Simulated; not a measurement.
# Neighbours in Li₃As, shell by shell

Li₃As in the cubic space group Pm3̄m, a = 4.876 Å. This is the relaxed structure, by PBEsol.

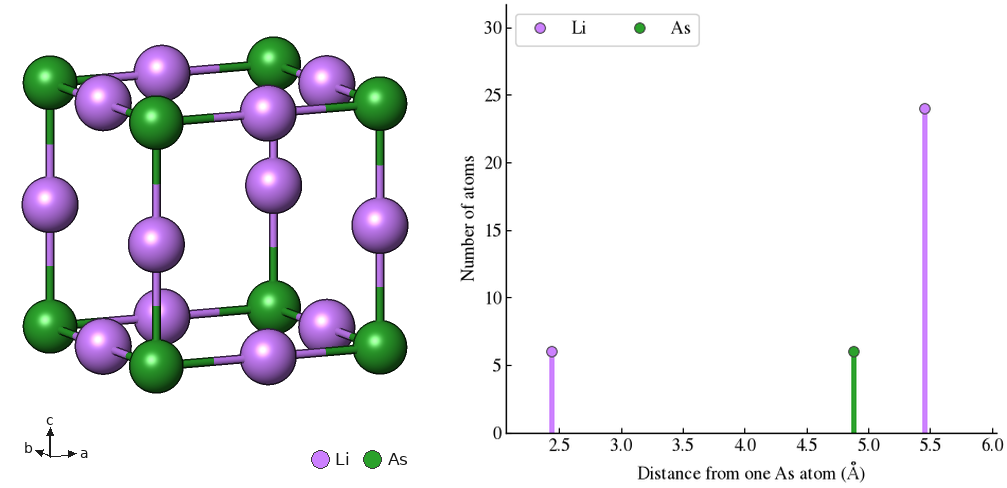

Counting outward from one As, the atoms come in shells: 6 Li at 2.44 Å, 6 As at 4.88 Å and 24 Li at 5.45 Å. These are the distances at which a pair distribution function of the crystal peaks. The nearest other As atoms lie 4.88 Å away, 2.00 times as far as the first shell.

```
distance (Å)  element  atoms
       2.438       Li      6
       4.876       As      6
       5.452       Li     24
```

The structure was constructed for the calculation and doesn't come from an experiment.

Measured cost: 3.5 s on 4 threads of Intel Xeon Platinum 8488C (Sapphire Rapids), shared host (cell relaxation, PBEsol, Li3As, 4 atoms, k-mesh 6×6×6, cutoff 420 eV).
